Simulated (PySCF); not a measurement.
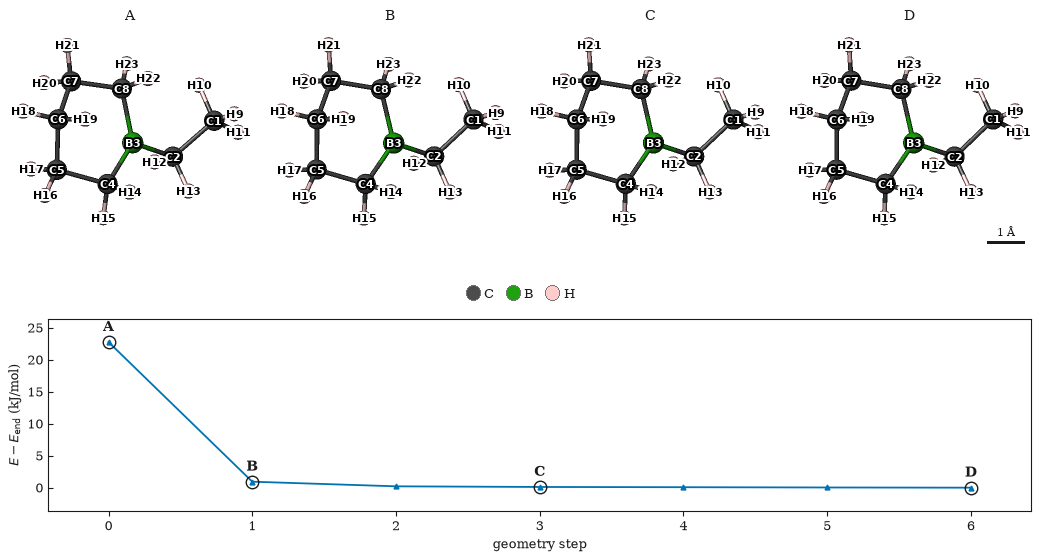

Frames of a relaxation of C7H15B, marked on the history of the run. Style: ball-and-stick. Shown from a free direction.

The start comes from GFN2-xTB. Its atoms were then displaced at random by about 0.01 Å.

Method: PBE0-D3(BJ)/def2-SVP geometry optimisation, gas phase (PySCF 2.14.0, density-fitted response routines). 

### What happens along the run?

H12 moves most after the best rigid fit: 0.13 Å. By element the largest moves are H 0.13 Å, C 0.07 Å, B 0.03 Å. Among the contacts that change: C1–H11 1.058 → 1.102 Å, C4–C5 1.567 → 1.529 Å, C2–H13 1.071 → 1.105 Å, B3–C4 1.546 → 1.575 Å. Among the angles between lasting bonds that change: B3–C4–H14 107.9° → 101.7°, C5–C4–H15 107.1° → 112.3°, B3–C2–H12 106.7° → 101.8°. The energy falls by 22.8 kJ/mol in 6 geometry steps. The run took 3 min on 1 thread of Intel(R) Xeon(R) Processor @ 2.70GHz, on a shared host. From step 0 to 1: H19 moves most (0.06 Å), energy −21.8 kJ/mol. From step 1 to 3: H12 moves most (0.04 Å), energy −0.82 kJ/mol. From step 3 to 6: H10 moves most (0.05 Å), energy −0.11 kJ/mol.

| step | E − E(0), kJ/mol |
| --- | --- |
| 0 | 0.00 |
| 1 | -21.83 |
| 2 | -22.55 |
| 3 | -22.66 |
| 4 | -22.69 |
| 5 | -22.74 |
| 6 | -22.77 |
